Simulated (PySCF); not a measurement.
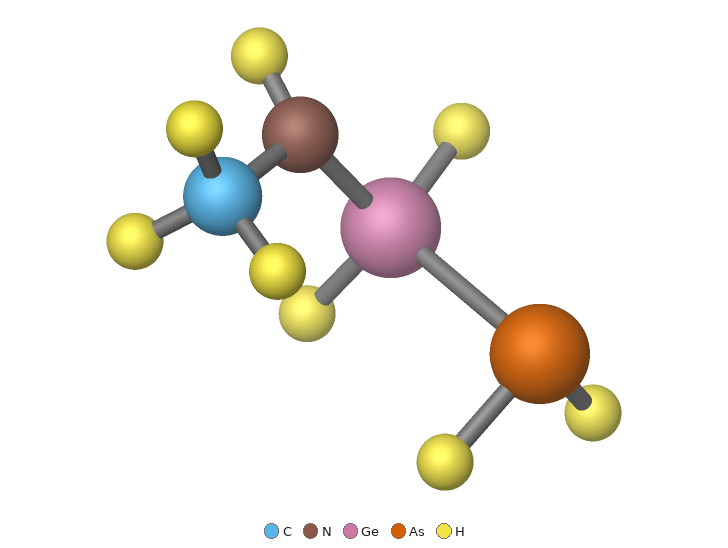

The picture comes from a calculation with PySCF.

Ball-and-stick drawing of a structure.

Q: Count the atoms of each element.

A: CH8AsGeN, 12 atoms: 1 carbon, 8 hydrogen, 1 arsenic, 1 germanium and 1 nitrogen.

Q: What is its SMILES?

A: C[NH][GeH2][AsH2]

Q: Which point group does it belong to?

A: C1.

Run time: the PBE0-D3(BJ)/def2-SVP geometry optimisation behind this (12 atoms in its input) took 94 s of wall time on one thread (processor not recorded).
